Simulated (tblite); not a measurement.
# C2H4F2O (SMILES FCOCF) at GFN1-xTB

Aim: a geometry optimisation of C2H4F2O. 

The calculation is run with tblite 0.8.0.

24 further runs of the same task are left out: 24 set aside as unsound or not needed.

## (1) Starting point

C2H4F2O has 9 atoms, charge 0, and is taken as a singlet. As SMILES, `FCOCF`. The coordinates come from a PBE0-D4/def2-TZVP relaxation. This is one conformer, not always the lowest. The run starts from this shape.

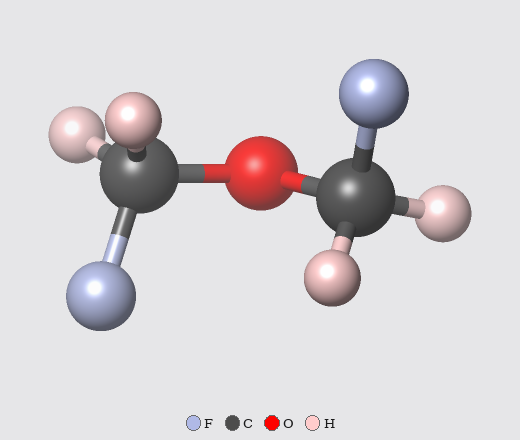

The structure, seen from a chosen angle (fluorine light blue, carbon dark grey, oxygen red, hydrogen pink).

## (2) A geometry optimisation at GFN1-xTB

molecule.xyz

```xyz
9
start geometry
F     -1.734200     0.805200    -0.245200
C     -0.460700     0.758500    -0.762300
O      0.071100    -0.508000    -0.618700
C      0.447400    -0.834700     0.669300
F      1.603900    -0.174500     1.013000
H      0.132500     1.512200    -0.235900
H     -0.517700     0.959900    -1.832000
H     -0.316800    -0.555400     1.400900
H      0.648400    -1.905900     0.679800
```

xtb_job.py

```python
"""GFN1-xTB geometry optimisation"""
import json
import numpy as np
from tblite.interface import Calculator
from tblite.interface import symbols_to_numbers
from scipy.optimize import minimize

symbols = list(map(str, np.loadtxt("molecule.xyz", skiprows=2, usecols=0, dtype=str, ndmin=1)))
numbers = np.array(symbols_to_numbers(symbols))
positions = np.loadtxt("molecule.xyz", skiprows=2, usecols=(1, 2, 3), ndmin=2) / 0.5291772

calc = Calculator("GFN1-xTB", numbers, positions, charge=0, uhf=0)
calc.set("verbosity", 0)
calc.set("accuracy", 0.01)
last, frames, energies, grads = [None], [], [], []

def fun(x):
    calc.update(x.reshape(-1, 3))
    last[0] = calc.singlepoint(last[0])
    return float(last[0].get('energy')), last[0].get('gradient').ravel()

def show(x):
    e, g = fun(x)
    frames.append(x.reshape(-1, 3).tolist())
    energies.append(e)
    grads.append(g.reshape(-1, 3).tolist())
    print(f"{len(energies) - 1:4d} {e:16.9f} {np.abs(g).max():12.3e} {np.linalg.norm(g):12.3e}")

print("step      energy/Eh       max grad     grad norm")
show(positions.ravel())
opt = minimize(fun, positions.ravel(), jac=True, method="BFGS", callback=show, options={"gtol": 3e-05, "maxiter": 500})
print("converged:", opt.success, "-", opt.message)
fun(opt.x)
sp = last[0]
final = opt.x.reshape(-1, 3)
print("final geometry (angstrom)")
for s, p in zip(symbols, final * 0.529177210903):
    print(f"{s:<2} {p[0]:12.6f} {p[1]:12.6f} {p[2]:12.6f}")
print(f"total energy: {sp.get('energy') * 627.5095:.8f} kcal/mol")
eps = np.atleast_2d(sp.get("orbital-energies")) * 27.211386
occ = np.atleast_2d(sp.get("orbital-occupations"))
filled = occ.sum(axis=0) if eps.shape[0] == 1 else occ[0]
homo = np.nonzero(filled > 0.5)[0].max()
print(f"HOMO {eps[0, homo]:.4f} eV")
if homo + 1 < eps.shape[1]:
    print(f"LUMO {eps[0, homo + 1]:.4f} eV, gap {eps[0, homo + 1] - eps[0, homo]:.4f} eV")
mu = sp.get("dipole") * 2.541746
print(f"dipole: {np.linalg.norm(mu):.4f} D, components " + " ".join(f"{c:.4f}" for c in mu))
q = sp.get("charges")
print("Charges:", " ".join(f"{s}{i + 1}={c:+.4f}" for i, (s, c) in enumerate(zip(symbols, q))))
out = {k: np.asarray(sp.get(k)).tolist() for k in ("energy", "gradient", "charges", "dipole", "orbital-energies", "orbital-occupations")}
out.update(symbols=symbols, positions=(positions * 0.529177210903).tolist(), final=final.tolist(), frames=frames, step_energies=energies, grads=grads, success=bool(opt.success))
json.dump(out, open("results.json", "w"))
```

Command:

```bash
$ python xtb_job.py
```

Output:

```text
step      energy/Eh       max grad     grad norm
   0    -21.379289219    5.218e-03    1.326e-02
   1    -21.379431753    3.355e-03    9.210e-03
   2    -21.379620968    3.345e-03    7.968e-03
   3    -21.379708707    3.099e-03    7.017e-03
   4    -21.379763465    1.636e-03    3.782e-03
   5    -21.379778077    1.463e-03    2.522e-03
   6    -21.379789184    1.212e-03    2.713e-03
   7    -21.379804089    1.417e-03    3.294e-03
   8    -21.379820824    1.351e-03    3.287e-03
   9    -21.379835379    1.118e-03    2.799e-03
  10    -21.379848526    1.050e-03    2.781e-03
  11    -21.379864175    1.252e-03    3.382e-03
  12    -21.379885052    1.701e-03    3.994e-03
  13    -21.379910584    1.691e-03    4.163e-03
  14    -21.379939859    1.500e-03    4.308e-03
  15    -21.379976677    1.744e-03    5.093e-03
  16    -21.380025711    2.835e-03    6.178e-03
  17    -21.380080871    3.141e-03    6.146e-03
  18    -21.380125568    2.155e-03    4.264e-03
  19    -21.380147347    1.264e-03    2.498e-03
  20    -21.380157605    1.123e-03    2.217e-03
  21    -21.380166730    9.454e-04    2.375e-03
  22    -21.380178294    1.160e-03    2.612e-03
  23    -21.380195818    1.394e-03    3.086e-03
  24    -21.380222453    1.792e-03    3.874e-03
  25    -21.380256432    2.082e-03    4.484e-03
  26    -21.380289697    1.882e-03    4.078e-03
  27    -21.380315525    1.374e-03    2.829e-03
  28    -21.380329448    1.104e-03    2.419e-03
  29    -21.380338720    9.327e-04    2.348e-03
  30    -21.380349451    6.606e-04    1.835e-03
  31    -21.380356187    5.054e-04    1.141e-03
  32    -21.380358690    2.560e-04    7.470e-04
  33    -21.380359668    2.285e-04    6.561e-04
  34    -21.380360341    1.940e-04    5.862e-04
  35    -21.380360979    1.400e-04    3.622e-04
  36    -21.380361451    1.181e-04    2.878e-04
  37    -21.380361613    8.425e-05    1.674e-04
  38    -21.380361641    3.055e-05    6.345e-05
  39    -21.380361644    4.443e-06    1.185e-05
converged: True - Optimization terminated successfully.
final geometry (angstrom)
F     -1.614188     0.898961    -0.110990
C     -0.429230     0.768900    -0.783628
O      0.071609    -0.510861    -0.622223
C      0.418661    -0.861609     0.670531
F      1.452599    -0.079224     1.109086
H      0.246835     1.538430    -0.381496
H     -0.637189     0.917890    -1.849034
H     -0.408704    -0.717054     1.381532
H      0.773507    -1.898133     0.655122
total energy: -13416.38004506 kcal/mol
HOMO -13.4734 eV
LUMO -4.0170 eV, gap 9.4564 eV
dipole: 0.3630 D, components 0.0379 -0.2291 -0.2790
Charges: F1=-0.2927 C2=+0.4169 O3=-0.4384 C4=+0.4169 F5=-0.2927 H6=+0.0442 H7=+0.0507 H8=+0.0442 H9=+0.0507
```

Run time: 1.9 s. Hardware: 1 thread of Intel Xeon at 2.50GHz (Skylake/Cascade Lake), shared host; peak memory 0.084 GiB.

Step by step:

```tsv
step	energy from the first frame kept (eV)	largest force (eV/Å)
0	0.0000	0.2774
2	-0.0090	0.2352
4	-0.0129	0.0856
6	-0.0136	0.0679
8	-0.0145	0.0835
10	-0.0152	0.0647
12	-0.0162	0.0953
14	-0.0177	0.1001
16	-0.0200	0.1574
18	-0.0228	0.1134
20	-0.0236	0.0580
22	-0.0242	0.0775
24	-0.0254	0.1065
26	-0.0272	0.1154
28	-0.0283	0.0577
30	-0.0289	0.0432
32	-0.0291	0.0161
34	-0.0291	0.0117
36	-0.0292	0.0078
38	-0.0292	0.0017
39	-0.0292	0.0003
```

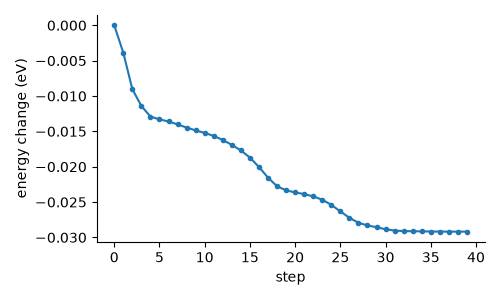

Energy along the run.

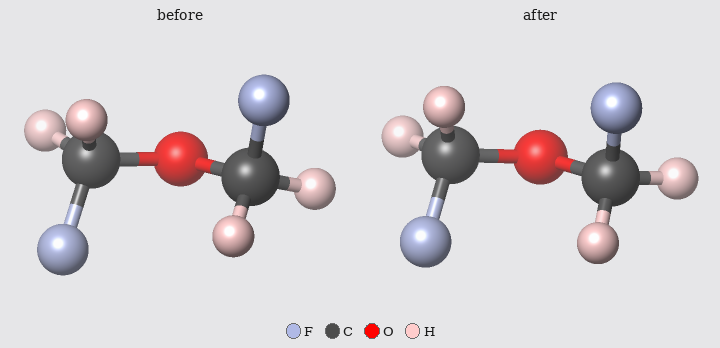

Before and after, at one scale.

After the run. Bond lengths: F1–C2 1.369 Å, C2–O3 1.384 Å, O3–C4 1.384 Å, C4–F5 1.369 Å, C2–H6 1.100 Å, C2–H7 1.096 Å, C4–H8 1.100 Å, C4–H9 1.096 Å. Some angles: F1–C2–O3 110.1°, C2–O3–C4 115.7°, O3–C4–F5 110.1°, F1–C2–H6 106.6°, F1–C2–H7 107.5°, O3–C2–H6 112.4°, O3–C2–H7 107.9°, O3–C4–H8 112.4°, O3–C4–H9 107.9°, F5–C4–H8 106.6°.

## (3) Results

At GFN1-xTB:

| quantity | value |
| --- | --- |
| total energy at the end | -21.38036 Eh |
| dipole moment | 0.36 D |
| HOMO energy | -13.47 eV |
| LUMO energy | -4.02 eV |
| HOMO–LUMO gap | 9.46 eV |

What this shows: At the final geometry: Bond lengths: F1–C2 1.369 Å, C2–O3 1.384 Å, O3–C4 1.384 Å, C4–F5 1.369 Å, C2–H6 1.100 Å, C2–H7 1.096 Å, C4–H8 1.100 Å, C4–H9 1.096 Å. Some angles: F1–C2–O3 110.1°, C2–O3–C4 115.7°, O3–C4–F5 110.1°, F1–C2–H6 106.6°, F1–C2–H7 107.5°, O3–C2–H6 112.4°, O3–C2–H7 107.9°, O3–C4–H8 112.4°, O3–C4–H9 107.9°, F5–C4–H8 106.6°. The optimisation took 39 steps and changed the energy by -0.029 eV. Mulliken charges run from -0.44 on O3 to +0.42 on C2.
